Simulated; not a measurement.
# Metal on semiconductor: SiC/WS2/Mg, part 5 of 5

Aim: where the metal's Fermi level sits in the semiconductor's gap in SiC/WS2/Mg, and what the stack passes. The semiconductor is SiC zinc blende(111), undoped, with its far face capped by hydrogen, and the metal is Mg hcp(0001), with WS2 2H layers between them (two layers in the relaxed core). After relaxation the nearest pair at the metal is Mg–S at 2.67 Å, along the normal. The common net has a side of 3.097 Å, which strains the semiconductor by +0.0 %, the layer between by -2.3 % and the metal by -2.9 %, against typed lattice constants near PBE's. The first steps treat the bulk crystals alone.

PBE+D3(BJ) DFT, plane waves, PAW files (the session's first sound run).

So far. Step 7 (T(E) from the semiconductor into the metal, atomic …): The semiconductor's channels close between -1.30 and +0.05 eV. In the worse lead the potential repeats within 42 meV, which the program flags as too much for a lead, so a field runs through the lead, as a polar stacking gives, or the lead is short.

### 9. The first cell with another functional, cutoff 500 eV

This step: r2SCAN DFT, plane waves, PAW files; ballistic transmission by layer matching between semi-infinite leads.

System of this step: SiC/WS2/Mg. The cell holds 39 atoms: 10 C, 10 Si, 4 S, 2 W, 12 Mg and 1 H. Cell: a = 3.097 Å, b = 3.097 Å, c = 94.630 Å, α = 90.0°, β = 90.0°, γ = 120.0°. Regions: left electrode, 20 atoms (10 C and 10 Si); barrier, 6 atoms (4 S and 2 W); right electrode, 12 atoms (12 Mg). Vacuum lies along c.

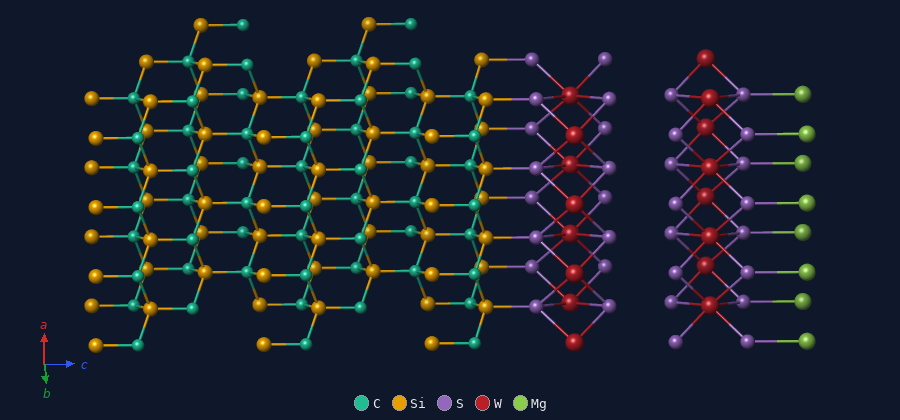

The cell of this step (carbon teal, silicon orange, sulfur purple, tungsten red, magnesium green, hydrogen light grey). Drawn is a stretch of 32 Å of the 67 Å that the atoms span along c, seen along the normal of the ac plane, with neighbouring cells across it.

r2SCAN opens the gap somewhat, so the first cell is run again with it to see how the barriers share the change.

Input file input.yaml:

```yaml
crystal:
  lattice:
    - [3.097, 0.0, 0.0]
    - [-1.5485, 2.6820806755, 0.0]
    - [0.0, 0.0, 94.6301455856]
  atoms:
    - { symbol: C, position: [0.66666667, 0.33333333, 0.1595686016] }
    - { symbol: Si, position: [0.0, 0.0, 0.1661482008] }
    - { symbol: C, position: [0.0, 0.0, 0.1860649813] }
    - { symbol: Si, position: [0.33333333, 0.66666667, 0.1926445805] }
    - { symbol: C, position: [0.33333333, 0.66666667, 0.212561361] }
    - { symbol: Si, position: [0.66666667, 0.33333333, 0.2191409602] }
    - { symbol: C, position: [0.66666667, 0.33333333, 0.2390577407] }
    - { symbol: Si, position: [0.0, 0.0, 0.2456373399] }
    - { symbol: C, position: [0.0, 0.0, 0.2655541203] }
    - { symbol: Si, position: [0.33333333, 0.66666667, 0.2721337195] }
    - { symbol: C, position: [0.33333333, 0.66666667, 0.2920505] }
    - { symbol: Si, position: [0.66666667, 0.33333333, 0.2986300992] }
    - { symbol: C, position: [0.66666667, 0.33333333, 0.3185468797] }
    - { symbol: Si, position: [0.0, 0.0, 0.3251264789] }
    - { symbol: C, position: [0.0, 0.0, 0.3450432594] }
    - { symbol: Si, position: [0.33333333, 0.66666667, 0.3516228586] }
    - { symbol: C, position: [0.33333333, 0.66666667, 0.3715396391] }
    - { symbol: Si, position: [0.66666667, 0.33333333, 0.3781192383] }
    - { symbol: C, position: [0.66666667, 0.33333333, 0.3983439219] }
    - { symbol: Si, position: [0.0, 0.0, 0.4042754402] }
    - { symbol: S, position: [0.0, 0.0, 0.42811087] }
    - { symbol: W, position: [0.66666667, 0.33333333, 0.4456316981] }
    - { symbol: S, position: [0.0, 0.0, 0.4626698606] }
    - { symbol: S, position: [0.66666667, 0.33333333, 0.4934527464] }
    - { symbol: W, position: [0.0, 0.0, 0.5103722195] }
    - { symbol: S, position: [0.66666667, 0.33333333, 0.5274046236] }
    - { symbol: Mg, position: [0.66666667, 0.33333333, 0.5555724033] }
    - { symbol: Mg, position: [0.33333333, 0.66666667, 0.5828669366] }
    - { symbol: Mg, position: [0.66666667, 0.33333333, 0.6098264061] }
    - { symbol: Mg, position: [0.33333333, 0.66666667, 0.6367407611] }
    - { symbol: Mg, position: [0.66666667, 0.33333333, 0.6636551161] }
    - { symbol: Mg, position: [0.33333333, 0.66666667, 0.6905694711] }
    - { symbol: Mg, position: [0.66666667, 0.33333333, 0.7174838261] }
    - { symbol: Mg, position: [0.33333333, 0.66666667, 0.7443981811] }
    - { symbol: Mg, position: [0.66666667, 0.33333333, 0.7713125361] }
    - { symbol: Mg, position: [0.33333333, 0.66666667, 0.7982268911] }
    - { symbol: Mg, position: [0.66666667, 0.33333333, 0.8251412462] }
    - { symbol: Mg, position: [0.33333333, 0.66666667, 0.8520556012] }
    - { symbol: H, position: [0.66666667, 0.33333333, 0.1479443988] }
kpoints:
  mp_grid: { grid: [12, 12, 1] }
scf:
  occupations: { method: fermi_dirac, width: 0.1 }
  max_iter: 150
hamiltonian:
  xc: r2scan
efield:
  axis: 3
  dipole_correction: true
output:
  transmission:
    kmesh: [18, 18]
    e_range: [-2.5, 2.5]
    de: 0.05
    leads: [[8, 10], [32, 34]]
  dos: { projected: true, e_range: [-6, 5], de: 0.05 }
  write_potential: true
  write_density: true
  volumetric_format: npy
```

Command:

```
dft run input.yaml --threads 4 --pin off --max-ram 12288MiB --backend cpu --events-out ev --progress --plain --runs-dir out
```

Numbers of over 12 decimals in the logs are rounded to 6 here.

The log of the run:

```text
[...]
Crystal: 39 atoms, lattice volume = 786.036 Å³
Basis set: ecut = 500 eV, 20109 PW (Γ), exchange–correlation on 96×96×2880 points (64 copies of the dense FFT grid, shifted against one another)
Bands: 166, of which v1, the nominal top of the filled ones, is band 127 counted from 1 (126 counted from 0)
Symmetry: 6 space group operations
[...]
k-points: 19 of 144 (time reversal used)
[...]
SCF iter   1: F=—  HF=-56466.719152 eV  |F-HF|=—  |Δ(HF+E_count)|=         —  Δρ=6.62e-3  dr2=3.58e1  dr2_τ=2.04e0  ethr=1.77e-3  p=-0.087 e·Å  D=-2.01e-2 V/Å  ΔV_dip=1.90 eV  dr2_dipole=1.79e1  V_vac-E_F(+/−)=3.76/1.86 eV  ⟨swp⟩=11.7  Hψ=18136  notcnv=0  defer=152
[...]
SCF iter  13: F=-56467.186703 eV  HF=-56467.186704 eV  |F-HF|=6.65e-8  |Δ(HF+E_count)|=   7.89e-9  Δρ=1.08e-6  dr2=7.40e-8  dr2_τ=3.70e-10  ethr=3.95e-11  p=-0.050 e·Å  D=-1.16e-2 V/Å  ΔV_dip=1.10 eV  dr2_dipole=4.41e-9  V_vac-E_F(+/−)=3.84/2.74 eV  ⟨swp⟩=20.5  Hψ=14433  notcnv=0
SCF 1 converged in 13 iterations: F = -56467.186703 eV  dr2 = 7.40e-8
[...]
transmission: 236 of 2331 steps passed
transmission: 468 of 2331 steps passed
[...]
transmission: 2331 of 2331 steps passed
[...]
SCF converged after 13 iterations
Free energy (F): -56467.186703 eV
[...]
Internal energy: -56466.925624 eV  (E = F + TS)
E sigma→0 (E₀):  -56467.056164 eV
Entropy (-TS):   -0.261080 eV (-6.694 meV/atom)
Fermi energy:    5.846258 eV
Dipole field:    D = -0.011528 V/Å  (p = -0.050076 e·Å, saw-weighted, corrected)
Work function:   Φ+ = 3.8371 eV   Φ− = 2.7463 eV
[...]
--- Band table (eV; the first three rows and the last of 19) ---
  k-point 0: bands = [... 123 lower, 4.2274, 4.2274, 4.3003, 4.7809, 5.6610, 6.6276, 6.6276, 6.6474, ... 35 higher]
  k-point 1: bands = [... 123 lower, 4.0014, 4.1510, 4.2515, 4.8505, 5.7656, 6.4147, 6.6391, 6.7058, ... 35 higher]
  k-point 2: bands = [... 123 lower, 3.8328, 3.9271, 4.4214, 5.0812, 5.9625, 6.0579, 6.5891, 6.6928, ... 35 higher]
  k-point 18: bands = [... 123 lower, 5.6451, 5.8064, 5.8233, 5.9500, 5.9729, 5.9886, 6.0979, 6.1303, ... 35 higher]
--- Transmission ---
  basis      : 85 plane waves across, 63 finite elements along
  points     : 37, standing for a mesh of 18 x 18
[...]
channels       : 0.000000e0 a spin
[...]
slowest decay  : 0.0469 /Å at (0.5000, 0.0000)
[...]
channels       : 7.067901e-1 a spin
[...]
slowest decay  : 0.0112 /Å at (0.2222, 0.0556)
  junction   : crystal 0 to crystal 1, 26.38 to 63.38 Å
    transmission   : 0.000000e0 a spin
[...]
```

It took 2.9 min on 4 threads of Intel Xeon 6975P-C (Granite Rapids), shared host; peak memory 6.7 GiB.

Numbers from this step:

```
free energy                      : -56467.1867 eV
Fermi energy                     : 5.846 eV
channels of the upper lead       : 0.7068
potential step in the lower lead : 39.9 meV
potential step in the upper lead : 5.2 meV
work function, upper face        : 3.837 eV
work function, lower face        : 2.746 eV
dipole moment                    : -0.05008 e·Å
dipole field                     : -0.01153 V/Å
```

One spin. Table of transmission, zone mean by energy, zero at the Fermi level:

| energy (eV) | transmission, zone mean |
| --- | --- |
| -2.5000 | 0.0154 |
| -2.2500 | 0.00378 |
| -2.0000 | 2.9e-4 |
| -1.7500 | 3.2e-7 |
| -1.5000 | 0 |
| -1.2500 | 0 |
| -1.0000 | 0 |
| -0.7500 | 0 |
| -0.5000 | 0 |
| -0.2500 | 0 |
| 0.0000 | 0 |
| 0.2500 | 1.1e-5 |
| 0.5000 | 6.5e-5 |
| 0.7500 | 8.4e-4 |
| 1.0000 | 0.00141 |
| 1.2500 | 0.00837 |
| 1.5000 | 0.0454 |
| 1.7500 | 0.144 |
| 1.8000 | 0.150 |
| 2.0000 | 0.0844 |
| 2.2500 | 0.134 |
| 2.3000 | 0.161 |
| 2.5000 | 0.151 |

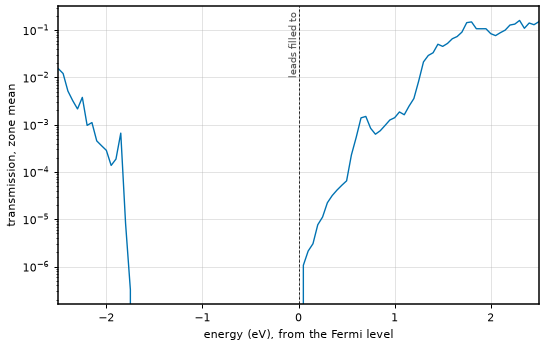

Transmission, zone mean against energy.

One spin. The open channels, zone mean by energy, zero at the Fermi level:

```
energy (eV)  lower lead  upper lead
    -2.5000       0.731       0.873
    -2.2500       0.472       0.938
    -2.0000       0.287       0.944
    -1.7500       0.102       0.907
    -1.5000           0       0.944
    -1.2500           0       0.929
    -1.0000           0       0.873
    -0.7500           0       0.694
    -0.5000           0       0.725
    -0.2500           0       0.744
     0.0000           0       0.707
     0.2500      0.0278       0.787
     0.5000      0.0648       0.917
     0.7500       0.139        1.19
     1.0000       0.213        1.25
     1.2500       0.306        1.25
     1.5000       0.343        1.32
     1.7500       0.435        1.27
     2.0000       0.528        1.18
     2.2500       0.602        1.19
     2.5000       0.676        1.35
```

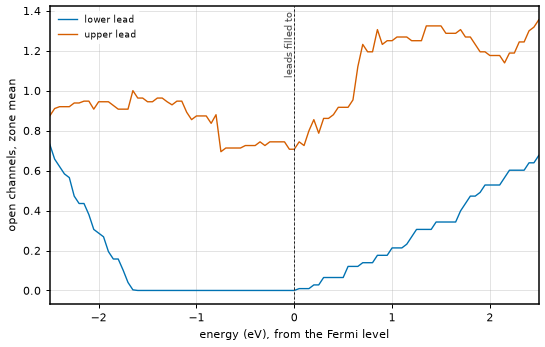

Open channels, zone mean against energy.

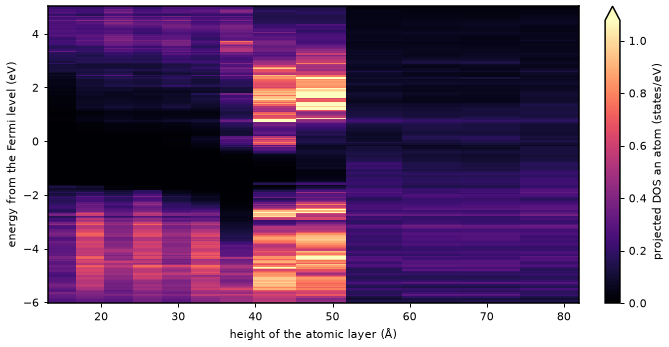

Projected DOS an atom over height of the atomic layer and energy from the Fermi level. Layers: H C Si C Si C Si C Si C Si C Si C Si C Si C Si C Si S W S S W S Mg Mg Mg Mg Mg Mg Mg Mg Mg Mg Mg Mg; projections on atoms miss part of the total, and the computed bands can run out at the top of the range; a column is the mean of 3 neighbouring layers, the last of those left over.

The semiconductor's channels close between -1.65 and +0.05 eV. In the worse lead the potential repeats within 40 meV, which the program flags as too much for a lead, so a field runs through the lead, as a polar stacking gives, or the lead is short.

### 10. A repeat with changed settings

This step: PBE DFT, plane waves, PAW files; ballistic transmission by layer matching between semi-infinite leads; changed: output.transmission.leads = null, output.transmission.kmesh = [14, 14].

This run repeats an earlier one, its twin (the mis run, 6 atomic planes between the electrodes), with two settings changed (output.transmission.kmesh, output.transmission.leads; files written aside). It is meant to test whether the mesh across the current is converged and whether the program finds a usable lead, or takes the one named. Where the input is shown as a difference, that is against the step before, not the twin.

input.yaml: that of step 9 with these lines changed.

```diff
@@ -51,3 +51,3 @@
 hamiltonian:
-  xc: r2scan
+  xc: pbe
 efield:
@@ -56,7 +56,3 @@
 output:
-  transmission:
-    kmesh: [18, 18]
-    e_range: [-2.5, 2.5]
-    de: 0.05
-    leads: [[8, 10], [32, 34]]
+  transmission: { kmesh: [14, 14], e_range: [-2.5, 2.5], de: 0.05 }
   dos: { projected: true, e_range: [-6, 5], de: 0.05 }
```

The log of the run:

```text
[...]
Crystal: 39 atoms, lattice volume = 786.036 Å³
Basis set: ecut = 420 eV, 15269 PW (Γ)
Bands: 166, of which v1, the nominal top of the filled ones, is band 127 counted from 1 (126 counted from 0)
Symmetry: 6 space group operations
[...]
k-points: 19 of 144 (time reversal used)
[...]
SCF iter   1: F=—  HF=-56353.995152 eV  |F-HF|=—  |Δ(HF+E_count)|=         —  Δρ=3.81e-3  dr2=2.47e1  ethr=1.77e-3  p=-0.087 e·Å  D=-2.01e-2 V/Å  ΔV_dip=1.90 eV  dr2_dipole=6.51e0  V_vac-E_F(+/−)=3.78/1.88 eV  ⟨swp⟩=11.8  Hψ=18859  notcnv=0  defer=136
[...]
SCF iter  14: F=-56353.832831 eV  HF=-56353.832831 eV  |F-HF|=6.41e-8  |Δ(HF+E_count)|=   6.85e-9  Δρ=9.24e-7  dr2=6.70e-8  ethr=3.95e-11  p=-0.038 e·Å  D=-8.84e-3 V/Å  ΔV_dip=0.84 eV  dr2_dipole=4.07e-9  V_vac-E_F(+/−)=3.74/2.91 eV  ⟨swp⟩=21.1  Hψ=12812  notcnv=0
SCF 1 converged in 14 iterations: F = -56353.832831 eV  dr2 = 6.70e-8
[...]
transmission: 471 of 4680 steps passed
transmission: 937 of 4680 steps passed
[...]
transmission: 4680 of 4680 steps passed
[...]
SCF converged after 14 iterations
Free energy (F): -56353.832831 eV
[...]
Internal energy: -56353.549489 eV  (E = F + TS)
E sigma→0 (E₀):  -56353.691160 eV
Entropy (-TS):   -0.283342 eV (-7.265 meV/atom)
Fermi energy:    5.777546 eV
Dipole field:    D = -0.008796 V/Å  (p = -0.038208 e·Å, saw-weighted, corrected)
Work function:   Φ+ = 3.7401 eV   Φ− = 2.9078 eV
[...]
--- Band table (eV; the first three rows and the last of 19) ---
  k-point 0: bands = [... 123 lower, 4.3691, 4.4958, 4.4958, 4.7461, 5.5796, 6.5020, 6.5739, 6.5739, ... 35 higher]
  k-point 1: bands = [... 123 lower, 4.2518, 4.3251, 4.4243, 4.8129, 5.6781, 6.3567, 6.5616, 6.5920, ... 35 higher]
  k-point 2: bands = [... 123 lower, 4.0330, 4.2123, 4.4228, 5.0506, 5.8949, 5.9654, 6.5451, 6.5665, ... 35 higher]
  k-point 18: bands = [... 123 lower, 5.6724, 5.7259, 5.7434, 5.9097, 5.9280, 5.9659, 5.9781, 6.0522, ... 35 higher]
--- Transmission ---
  basis      : 73 plane waves across, 137 finite elements along
  points     : 24, standing for a mesh of 14 x 14
[...]
channels       : 0.000000e0 a spin
[...]
slowest decay  : 0.0385 /Å at (0.5000, 0.0000)
[...]
channels       : 8.316327e-1 a spin
[...]
slowest decay  : 0.0100 /Å at (0.2143, 0.1429)
  junction   : crystal 0 to crystal 1, 26.38 to 63.38 Å
    transmission   : 0.000000e0 a spin
[...]
junction   : crystal 0 to crystal 0, 26.38 to 118.51 Å
    transmission   : 0.000000e0 a spin
[...]
junction   : crystal 1 to crystal 0, 68.47 to 118.51 Å
    transmission   : 0.000000e0 a spin
[...]
junction   : crystal 1 to crystal 1, 68.47 to 158.01 Å
    transmission   : 3.759866e-30 a spin
[...]
```

Elapsed: 2.6 min, on 4 threads; peak memory 4.4 GiB.

This number moved little. The mean transmission between -2.50 and +2.50 eV is 0.0345 against 0.0342 in the twin: a change of +1 %, at 1.3 times the CPU time.

The two runs compared:

| quantity | this run | sound run | difference |
| --- | --- | --- | --- |
| channels of the upper lead | 0.83163 | 0.74383 | 0.0878 |

One result that differs is the channels of the upper lead, 0.832 against 0.744.

### 11. Outcome

```
valence edge of the semiconductor lead against the Fermi level, 6 planes     : -1.30 eV
conduction edge of the semiconductor lead against the Fermi level, 6 planes  : +0.05 eV
valence edge of the semiconductor lead against the Fermi level, 12 planes    : -1.30 eV
conduction edge of the semiconductor lead against the Fermi level, 12 planes : +0.05 eV
valence edge of the semiconductor lead against the Fermi level, 18 planes    : -1.30 eV
conduction edge of the semiconductor lead against the Fermi level, 18 planes : +0.05 eV
valence edge of the semiconductor lead against the Fermi level, r2SCAN       : -1.65 eV
conduction edge of the semiconductor lead against the Fermi level, r2SCAN    : +0.05 eV
```

**Reading.** The metal's Fermi level lies in the gap of the semiconductor, 0.05 eV under the first conduction channel and 1.30 eV over the last valence one, as read in the lead, away from the contact; bands can bend on the way there. The edges are read from the typed mesh and energy grid, to 0.05 eV at best; the semiconductor's potential still steps by 42 meV a period, so they depend on where the lead is cut. Adding 12 atomic planes to the layer under the metal moves the conduction edge by +0.00 eV, about one grid step or less. r2SCAN moves the edges to -1.65 and +0.05 eV, 1.70 eV apart on the grid against 1.35 eV. The semiconductor is undoped and only a few nanometres thick, with its far face capped by hydrogen. A semilocal functional narrows gaps, and the two barriers add up to the gap, so their sum is too small. No spin-orbit coupling, phonons, disorder or image charges enter; the interfaces are ordered, one cell wide and lattice-matched by strain. Semilocal gaps are too small, which can bring a band edge of the barrier nearer to the Fermi level than it is.

[Logs are printed without paths, hosts, clocks, repeated set-up lines and the standing remarks that a program may print on its own settings, such as how far it seeks lower states.]

[Hosts, paths, dates, database ids (printed as entryN), source tags and the programs' standing remarks are cut or masked in the printed files.]
